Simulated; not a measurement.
Molecular dynamics, with input and output: BH2O2F (part 1 of 2)

- system: BH2O2F
- method: RKS PBE0/def2-SVP

It belongs to a series of runs on one base structure; here: dynamics from the start.

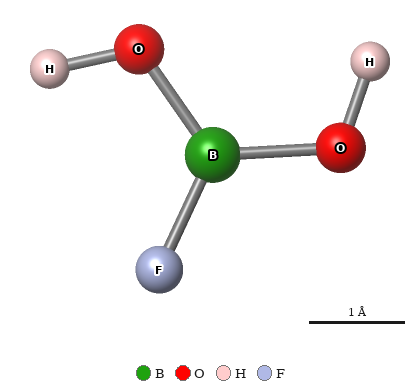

*The structure as given in the input (ball-and-stick view, seen on its broad side).*

Bond lengths as drawn: B–F 1.33 Å, B–O 1.35 to 1.36 Å and H–O 0.96 Å.

Input file
```yaml
crystal:
  periodic: [false, false, false]
  atoms:
    - { symbol: B, position_ang: [-0.073339, -0.127763, -0.080439] }
    - { symbol: O, position_ang: [0.051471, -0.302518, 1.260106] }
    - { symbol: H, position_ang: [-0.767921, -0.124949, 1.732311] }
    - { symbol: O, position_ang: [0.962689, -0.326507, -0.921737] }
    - { symbol: H, position_ang: [1.757837, -0.600244, -0.454937] }
    - { symbol: F, position_ang: [-1.241337, 0.248681, -0.603104] }
basis:
  gaussian: { orbitals: def2-SVP }
hamiltonian:
  xc: pbe0
md:
  timestep: 0.5
  n_steps: 150
  ensemble: nvt_langevin
  temperature: 700.0
  initial_velocities: maxwell_boltzmann
  seed: 647778
  friction: 0.02
```

Machine: 1 thread of Arm Neoverse V2, 24 GiB of memory available, shared host.

Launch command:
```bash
dft run input.yaml --threads 1 --pin off --max-ram 2048MiB --backend cpu --events-out ev --progress --plain --runs-dir out
```

What the program printed
```
Engine: dft, aarch64-unknown-linux-gnu
Functional definition: PBE0
  parameter a = 0.25
  parameter kappa = 0.804
  parameter beta = 0.06672455060314922
  exchange = (1 - a)*pbe_x(kappa = kappa, mu = beta*pi^2/3) + a*exact_x
  correlation = pbe_c(beta = beta)
693 factors; integrals over basis functions are off by at most 3.4e-4 eV
mean field evaluation 1: about -7505.1237 eV, gradient 5.9e1 eV
mean field evaluation 2: about -7501.1558 eV, gradient 7.6e1 eV
mean field evaluation 4: about -7510.8690 eV, gradient 1.9e0 eV
mean field evaluation 8: about -7510.8729 eV, gradient 1.2e-2 eV
mean field -7510.87287191 eV, -276.0194869903 hartree, gradient 1.7e-5 eV, S^2 0.000000; 0 other end points of the search recorded, 0 dependent functions left out
the calculation of the forces begins
reference -7510.87289100 eV, -276.0194876917 hartree; 16, 16 occupied and 50, 50 virtual orbitals, 693 factors
md step     0: t =     0.00 fs  T =   583.3 K  F+E_penalty+E_count = -7510.87287191 eV  E_kin = 0.452410 eV  (23 SCF iters)
these checks for a lower state are left out or cut short: starts, cluster_reference, orbital_swaps, neighbouring_geometries, increment
693 factors; integrals over basis functions are off by at most 3.4e-4 eV
mean field evaluation 16: about -7510.8658 eV, gradient 7.0e-3 eV
mean field -7510.86444302 eV, -276.0191772344 hartree, gradient 4.4e-5 eV, S^2 0.000000; 0 other end points of the search recorded, 0 dependent functions left out
the calculation of the forces begins
reference -7510.86446219 eV, -276.0191779386 hartree; 16, 16 occupied and 50, 50 virtual orbitals, 693 factors
md step     1: t =     0.50 fs  T =   594.8 K  F+E_penalty+E_count = -7510.86444302 eV  E_kin = 0.461326 eV  (24 SCF iters)
[... from here on the SCF iterations and repeated set-up lines of each step are left out, up to the last step ...]
md step     2: t =     1.00 fs  T =   576.1 K  F+E_penalty+E_count = -7510.84228218 eV  E_kin = 0.446820 eV  (24 SCF iters)
md step     3: t =     1.50 fs  T =   567.5 K  F+E_penalty+E_count = -7510.82076711 eV  E_kin = 0.440102 eV  (24 SCF iters)
md step     4: t =     2.00 fs  T =   622.3 K  F+E_penalty+E_count = -7510.81076695 eV  E_kin = 0.482655 eV  (24 SCF iters)
md step     5: t =     2.50 fs  T =   698.3 K  F+E_penalty+E_count = -7510.80995172 eV  E_kin = 0.541538 eV  (24 SCF iters)
md step     6: t =     3.00 fs  T =   714.1 K  F+E_penalty+E_count = -7510.80710735 eV  E_kin = 0.553811 eV  (23 SCF iters)
md step     7: t =     3.50 fs  T =   654.9 K  F+E_penalty+E_count = -7510.79081619 eV  E_kin = 0.507933 eV  (24 SCF iters)
md step     8: t =     4.00 fs  T =   639.0 K  F+E_penalty+E_count = -7510.76046051 eV  E_kin = 0.495581 eV  (23 SCF iters)
md step     9: t =     4.50 fs  T =   620.1 K  F+E_penalty+E_count = -7510.71571678 eV  E_kin = 0.480918 eV  (24 SCF iters)
md step    10: t =     5.00 fs  T =   599.4 K  F+E_penalty+E_count = -7510.65876911 eV  E_kin = 0.464894 eV  (24 SCF iters)
md step    11: t =     5.50 fs  T =   520.2 K  F+E_penalty+E_count = -7510.60410761 eV  E_kin = 0.403429 eV  (24 SCF iters)
md step    12: t =     6.00 fs  T =   479.6 K  F+E_penalty+E_count = -7510.56910446 eV  E_kin = 0.371947 eV  (24 SCF iters)
md step    13: t =     6.50 fs  T =   468.2 K  F+E_penalty+E_count = -7510.55860768 eV  E_kin = 0.363154 eV  (24 SCF iters)
md step    14: t =     7.00 fs  T =   509.3 K  F+E_penalty+E_count = -7510.56781210 eV  E_kin = 0.395013 eV  (25 SCF iters)
md step    15: t =     7.50 fs  T =   604.9 K  F+E_penalty+E_count = -7510.59162026 eV  E_kin = 0.469148 eV  (25 SCF iters)
md step    16: t =     8.00 fs  T =   594.4 K  F+E_penalty+E_count = -7510.61356886 eV  E_kin = 0.460982 eV  (24 SCF iters)
md step    17: t =     8.50 fs  T =   548.7 K  F+E_penalty+E_count = -7510.61892335 eV  E_kin = 0.425557 eV  (24 SCF iters)
md step    18: t =     9.00 fs  T =   574.2 K  F+E_penalty+E_count = -7510.60390732 eV  E_kin = 0.445362 eV  (24 SCF iters)
md step    19: t =     9.50 fs  T =   557.1 K  F+E_penalty+E_count = -7510.57192987 eV  E_kin = 0.432092 eV  (23 SCF iters)
md step    20: t =    10.00 fs  T =   524.1 K  F+E_penalty+E_count = -7510.53655557 eV  E_kin = 0.406436 eV  (25 SCF iters)
md step    21: t =    10.50 fs  T =   486.4 K  F+E_penalty+E_count = -7510.51504537 eV  E_kin = 0.377230 eV  (24 SCF iters)
md step    22: t =    11.00 fs  T =   469.7 K  F+E_penalty+E_count = -7510.51672138 eV  E_kin = 0.364246 eV  (24 SCF iters)
md step    23: t =    11.50 fs  T =   550.4 K  F+E_penalty+E_count = -7510.52959653 eV  E_kin = 0.426873 eV  (23 SCF iters)
md step    24: t =    12.00 fs  T =   559.6 K  F+E_penalty+E_count = -7510.53374593 eV  E_kin = 0.433984 eV  (24 SCF iters)
md step    25: t =    12.50 fs  T =   610.1 K  F+E_penalty+E_count = -7510.51904821 eV  E_kin = 0.473151 eV  (24 SCF iters)
md step    26: t =    13.00 fs  T =   652.5 K  F+E_penalty+E_count = -7510.47959370 eV  E_kin = 0.506043 eV  (24 SCF iters)
md step    27: t =    13.50 fs  T =   635.6 K  F+E_penalty+E_count = -7510.42494077 eV  E_kin = 0.492980 eV  (24 SCF iters)
md step    28: t =    14.00 fs  T =   530.8 K  F+E_penalty+E_count = -7510.36885689 eV  E_kin = 0.411700 eV  (24 SCF iters)
md step    29: t =    14.50 fs  T =   454.7 K  F+E_penalty+E_count = -7510.32357763 eV  E_kin = 0.352635 eV  (25 SCF iters)
md step    30: t =    15.00 fs  T =   418.9 K  F+E_penalty+E_count = -7510.30396472 eV  E_kin = 0.324877 eV  (25 SCF iters)
md step    31: t =    15.50 fs  T =   495.5 K  F+E_penalty+E_count = -7510.31289634 eV  E_kin = 0.384256 eV  (25 SCF iters)
md step    32: t =    16.00 fs  T =   551.2 K  F+E_penalty+E_count = -7510.34432735 eV  E_kin = 0.427467 eV  (24 SCF iters)
md step    33: t =    16.50 fs  T =   591.4 K  F+E_penalty+E_count = -7510.38634131 eV  E_kin = 0.458675 eV  (24 SCF iters)
md step    34: t =    17.00 fs  T =   611.9 K  F+E_penalty+E_count = -7510.41732006 eV  E_kin = 0.474538 eV  (23 SCF iters)
md step    35: t =    17.50 fs  T =   594.1 K  F+E_penalty+E_count = -7510.41395495 eV  E_kin = 0.460724 eV  (22 SCF iters)
md step    36: t =    18.00 fs  T =   563.1 K  F+E_penalty+E_count = -7510.37159281 eV  E_kin = 0.436742 eV  (23 SCF iters)
md step    37: t =    18.50 fs  T =   540.3 K  F+E_penalty+E_count = -7510.31527115 eV  E_kin = 0.419026 eV  (24 SCF iters)
md step    38: t =    19.00 fs  T =   475.6 K  F+E_penalty+E_count = -7510.29740190 eV  E_kin = 0.368834 eV  (25 SCF iters)
md step    39: t =    19.50 fs  T =   501.8 K  F+E_penalty+E_count = -7510.33964212 eV  E_kin = 0.389179 eV  (23 SCF iters)
md step    40: t =    20.00 fs  T =   633.5 K  F+E_penalty+E_count = -7510.41304674 eV  E_kin = 0.491342 eV  (25 SCF iters)
md step    41: t =    20.50 fs  T =   747.9 K  F+E_penalty+E_count = -7510.48202082 eV  E_kin = 0.580010 eV  (24 SCF iters)
md step    42: t =    21.00 fs  T =   690.1 K  F+E_penalty+E_count = -7510.52320234 eV  E_kin = 0.535210 eV  (25 SCF iters)
md step    43: t =    21.50 fs  T =   740.2 K  F+E_penalty+E_count = -7510.53756946 eV  E_kin = 0.574106 eV  (25 SCF iters)
md step    44: t =    22.00 fs  T =   765.9 K  F+E_penalty+E_count = -7510.53136083 eV  E_kin = 0.594015 eV  (25 SCF iters)
md step    45: t =    22.50 fs  T =   837.4 K  F+E_penalty+E_count = -7510.51238362 eV  E_kin = 0.649427 eV  (25 SCF iters)
md step    46: t =    23.00 fs  T =   752.5 K  F+E_penalty+E_count = -7510.49381140 eV  E_kin = 0.583607 eV  (24 SCF iters)
md step    47: t =    23.50 fs  T =   797.3 K  F+E_penalty+E_count = -7510.48352912 eV  E_kin = 0.618323 eV  (24 SCF iters)
md step    48: t =    24.00 fs  T =   768.1 K  F+E_penalty+E_count = -7510.48462118 eV  E_kin = 0.595720 eV  (24 SCF iters)
md step    49: t =    24.50 fs  T =   792.6 K  F+E_penalty+E_count = -7510.50414711 eV  E_kin = 0.614706 eV  (25 SCF iters)
md step    50: t =    25.00 fs  T =   847.4 K  F+E_penalty+E_count = -7510.53894675 eV  E_kin = 0.657216 eV  (23 SCF iters)
md step    51: t =    25.50 fs  T =   855.9 K  F+E_penalty+E_count = -7510.57588784 eV  E_kin = 0.663788 eV  (24 SCF iters)
md step    52: t =    26.00 fs  T =   841.5 K  F+E_penalty+E_count = -7510.59723929 eV  E_kin = 0.652624 eV  (23 SCF iters)
md step    53: t =    26.50 fs  T =   744.1 K  F+E_penalty+E_count = -7510.58927175 eV  E_kin = 0.577131 eV  (23 SCF iters)
md step    54: t =    27.00 fs  T =   723.2 K  F+E_penalty+E_count = -7510.54454353 eV  E_kin = 0.560868 eV  (23 SCF iters)
md step    55: t =    27.50 fs  T =   673.3 K  F+E_penalty+E_count = -7510.48331851 eV  E_kin = 0.522193 eV  (24 SCF iters)
md step    56: t =    28.00 fs  T =   617.7 K  F+E_penalty+E_count = -7510.45358739 eV  E_kin = 0.479102 eV  (24 SCF iters)
md step    57: t =    28.50 fs  T =   524.5 K  F+E_penalty+E_count = -7510.47852671 eV  E_kin = 0.406769 eV  (24 SCF iters)
md step    58: t =    29.00 fs  T =   655.6 K  F+E_penalty+E_count = -7510.54409050 eV  E_kin = 0.508433 eV  (24 SCF iters)
md step    59: t =    29.50 fs  T =   757.6 K  F+E_penalty+E_count = -7510.60616038 eV  E_kin = 0.587577 eV  (24 SCF iters)
md step    60: t =    30.00 fs  T =   713.4 K  F+E_penalty+E_count = -7510.62274490 eV  E_kin = 0.553269 eV  (24 SCF iters)
md step    61: t =    30.50 fs  T =   757.7 K  F+E_penalty+E_count = -7510.58907733 eV  E_kin = 0.587609 eV  (24 SCF iters)
md step    62: t =    31.00 fs  T =   792.0 K  F+E_penalty+E_count = -7510.52220531 eV  E_kin = 0.614234 eV  (24 SCF iters)
md step    63: t =    31.50 fs  T =   748.9 K  F+E_penalty+E_count = -7510.45024429 eV  E_kin = 0.580847 eV  (24 SCF iters)
md step    64: t =    32.00 fs  T =   698.6 K  F+E_penalty+E_count = -7510.39817925 eV  E_kin = 0.541840 eV  (24 SCF iters)
md step    65: t =    32.50 fs  T =   733.7 K  F+E_penalty+E_count = -7510.37785421 eV  E_kin = 0.569064 eV  (24 SCF iters)
md step    66: t =    33.00 fs  T =   784.5 K  F+E_penalty+E_count = -7510.39767109 eV  E_kin = 0.608389 eV  (24 SCF iters)
md step    67: t =    33.50 fs  T =   826.5 K  F+E_penalty+E_count = -7510.45220722 eV  E_kin = 0.641034 eV  (24 SCF iters)
md step    68: t =    34.00 fs  T =   886.6 K  F+E_penalty+E_count = -7510.52582253 eV  E_kin = 0.687594 eV  (24 SCF iters)
md step    69: t =    34.50 fs  T =   912.8 K  F+E_penalty+E_count = -7510.60839892 eV  E_kin = 0.707957 eV  (24 SCF iters)
md step    70: t =    35.00 fs  T =   948.6 K  F+E_penalty+E_count = -7510.67811887 eV  E_kin = 0.735688 eV  (24 SCF iters)
md step    71: t =    35.50 fs  T =   981.2 K  F+E_penalty+E_count = -7510.71496509 eV  E_kin = 0.761008 eV  (24 SCF iters)
md step    72: t =    36.00 fs  T =  1043.9 K  F+E_penalty+E_count = -7510.71084780 eV  E_kin = 0.809612 eV  (24 SCF iters)
md step    73: t =    36.50 fs  T =   969.3 K  F+E_penalty+E_count = -7510.66481887 eV  E_kin = 0.751754 eV  (24 SCF iters)
md step    74: t =    37.00 fs  T =   954.8 K  F+E_penalty+E_count = -7510.60149131 eV  E_kin = 0.740542 eV  (24 SCF iters)
md step    75: t =    37.50 fs  T =   849.4 K  F+E_penalty+E_count = -7510.55666091 eV  E_kin = 0.658740 eV  (24 SCF iters)
md step    76: t =    38.00 fs  T =   923.0 K  F+E_penalty+E_count = -7510.55271018 eV  E_kin = 0.715814 eV  (24 SCF iters)
md step    77: t =    38.50 fs  T =   929.0 K  F+E_penalty+E_count = -7510.57857297 eV  E_kin = 0.720487 eV  (24 SCF iters)
md step    78: t =    39.00 fs  T =   860.4 K  F+E_penalty+E_count = -7510.60065895 eV  E_kin = 0.667254 eV  (24 SCF iters)
md step    79: t =    39.50 fs  T =   899.7 K  F+E_penalty+E_count = -7510.59277833 eV  E_kin = 0.697736 eV  (24 SCF iters)
md step    80: t =    40.00 fs  T =   799.4 K  F+E_penalty+E_count = -7510.55175716 eV  E_kin = 0.619955 eV  (24 SCF iters)
md step    81: t =    40.50 fs  T =   789.7 K  F+E_penalty+E_count = -7510.49581172 eV  E_kin = 0.612430 eV  (24 SCF iters)
md step    82: t =    41.00 fs  T =   742.9 K  F+E_penalty+E_count = -7510.44572958 eV  E_kin = 0.576169 eV  (24 SCF iters)
md step    83: t =    41.50 fs  T =   686.7 K  F+E_penalty+E_count = -7510.41849048 eV  E_kin = 0.532585 eV  (24 SCF iters)
md step    84: t =    42.00 fs  T =   707.7 K  F+E_penalty+E_count = -7510.41868531 eV  E_kin = 0.548834 eV  (25 SCF iters)
md step    85: t =    42.50 fs  T =   779.4 K  F+E_penalty+E_count = -7510.44278242 eV  E_kin = 0.604483 eV  (25 SCF iters)
md step    86: t =    43.00 fs  T =   887.1 K  F+E_penalty+E_count = -7510.48189641 eV  E_kin = 0.687981 eV  (25 SCF iters)
md step    87: t =    43.50 fs  T =   909.8 K  F+E_penalty+E_count = -7510.51844137 eV  E_kin = 0.705568 eV  (24 SCF iters)
md step    88: t =    44.00 fs  T =  1003.4 K  F+E_penalty+E_count = -7510.53654915 eV  E_kin = 0.778176 eV  (24 SCF iters)
md step    89: t =    44.50 fs  T =   975.5 K  F+E_penalty+E_count = -7510.52969018 eV  E_kin = 0.756588 eV  (24 SCF iters)
md step    90: t =    45.00 fs  T =   901.2 K  F+E_penalty+E_count = -7510.50146316 eV  E_kin = 0.698941 eV  (24 SCF iters)
md step    91: t =    45.50 fs  T =   819.1 K  F+E_penalty+E_count = -7510.47118555 eV  E_kin = 0.635299 eV  (24 SCF iters)
md step    92: t =    46.00 fs  T =   730.8 K  F+E_penalty+E_count = -7510.46276711 eV  E_kin = 0.566810 eV  (25 SCF iters)
md step    93: t =    46.50 fs  T =   757.1 K  F+E_penalty+E_count = -7510.48803918 eV  E_kin = 0.587188 eV  (24 SCF iters)
md step    94: t =    47.00 fs  T =   770.3 K  F+E_penalty+E_count = -7510.52775825 eV  E_kin = 0.597413 eV  (24 SCF iters)
md step    95: t =    47.50 fs  T =   886.3 K  F+E_penalty+E_count = -7510.56010590 eV  E_kin = 0.687352 eV  (25 SCF iters)
md step    96: t =    48.00 fs  T =   916.9 K  F+E_penalty+E_count = -7510.57564619 eV  E_kin = 0.711081 eV  (24 SCF iters)
md step    97: t =    48.50 fs  T =   951.8 K  F+E_penalty+E_count = -7510.56804016 eV  E_kin = 0.738162 eV  (23 SCF iters)
md step    98: t =    49.00 fs  T =   902.5 K  F+E_penalty+E_count = -7510.53758510 eV  E_kin = 0.699974 eV  (24 SCF iters)
md step    99: t =    49.50 fs  T =   889.2 K  F+E_penalty+E_count = -7510.50409857 eV  E_kin = 0.689624 eV  (24 SCF iters)
md step   100: t =    50.00 fs  T =   958.2 K  F+E_penalty+E_count = -7510.47963039 eV  E_kin = 0.743158 eV  (25 SCF iters)
md step   101: t =    50.50 fs  T =   942.1 K  F+E_penalty+E_count = -7510.46679801 eV  E_kin = 0.730638 eV  (24 SCF iters)
md step   102: t =    51.00 fs  T =   944.4 K  F+E_penalty+E_count = -7510.47646839 eV  E_kin = 0.732420 eV  (24 SCF iters)
md step   103: t =    51.50 fs  T =   950.8 K  F+E_penalty+E_count = -7510.51254606 eV  E_kin = 0.737419 eV  (24 SCF iters)
md step   104: t =    52.00 fs  T =   972.3 K  F+E_penalty+E_count = -7510.55375151 eV  E_kin = 0.754047 eV  (24 SCF iters)
md step   105: t =    52.50 fs  T =   899.4 K  F+E_penalty+E_count = -7510.57923671 eV  E_kin = 0.697536 eV  (23 SCF iters)
md step   106: t =    53.00 fs  T =   892.1 K  F+E_penalty+E_count = -7510.58301379 eV  E_kin = 0.691872 eV  (24 SCF iters)
md step   107: t =    53.50 fs  T =   869.1 K  F+E_penalty+E_count = -7510.56481208 eV  E_kin = 0.674021 eV  (24 SCF iters)
md step   108: t =    54.00 fs  T =   819.0 K  F+E_penalty+E_count = -7510.53315881 eV  E_kin = 0.635184 eV  (23 SCF iters)
md step   109: t =    54.50 fs  T =   774.5 K  F+E_penalty+E_count = -7510.50568825 eV  E_kin = 0.600636 eV  (24 SCF iters)
md step   110: t =    55.00 fs  T =   737.8 K  F+E_penalty+E_count = -7510.49467339 eV  E_kin = 0.572241 eV  (24 SCF iters)
md step   111: t =    55.50 fs  T =   778.1 K  F+E_penalty+E_count = -7510.50515327 eV  E_kin = 0.603493 eV  (25 SCF iters)
md step   112: t =    56.00 fs  T =   695.9 K  F+E_penalty+E_count = -7510.52589698 eV  E_kin = 0.539686 eV  (25 SCF iters)
md step   113: t =    56.50 fs  T =   689.6 K  F+E_penalty+E_count = -7510.53962996 eV  E_kin = 0.534802 eV  (25 SCF iters)
md step   114: t =    57.00 fs  T =   675.4 K  F+E_penalty+E_count = -7510.54717637 eV  E_kin = 0.523779 eV  (24 SCF iters)
md step   115: t =    57.50 fs  T =   720.6 K  F+E_penalty+E_count = -7510.54885708 eV  E_kin = 0.558880 eV  (25 SCF iters)
md step   116: t =    58.00 fs  T =   746.5 K  F+E_penalty+E_count = -7510.54413205 eV  E_kin = 0.578954 eV  (25 SCF iters)
md step   117: t =    58.50 fs  T =   732.4 K  F+E_penalty+E_count = -7510.53494484 eV  E_kin = 0.568035 eV  (25 SCF iters)
md step   118: t =    59.00 fs  T =   770.7 K  F+E_penalty+E_count = -7510.52713272 eV  E_kin = 0.597686 eV  (25 SCF iters)
md step   119: t =    59.50 fs  T =   747.7 K  F+E_penalty+E_count = -7510.52177229 eV  E_kin = 0.579911 eV  (24 SCF iters)
md step   120: t =    60.00 fs  T =   679.1 K  F+E_penalty+E_count = -7510.52234401 eV  E_kin = 0.526686 eV  (25 SCF iters)
md step   121: t =    60.50 fs  T =   750.7 K  F+E_penalty+E_count = -7510.53534385 eV  E_kin = 0.582228 eV  (25 SCF iters)
md step   122: t =    61.00 fs  T =   776.4 K  F+E_penalty+E_count = -7510.55758016 eV  E_kin = 0.602135 eV  (25 SCF iters)
md step   123: t =    61.50 fs  T =   830.6 K  F+E_penalty+E_count = -7510.58802624 eV  E_kin = 0.644192 eV  (25 SCF iters)
md step   124: t =    62.00 fs  T =   880.3 K  F+E_penalty+E_count = -7510.62350105 eV  E_kin = 0.682694 eV  (25 SCF iters)
```

The PBE0/def2-SVP dynamics run behind this (6 atoms in its input) took 3.4 min on one thread of Arm Neoverse V2. The machine was shared, and the program was a development build.
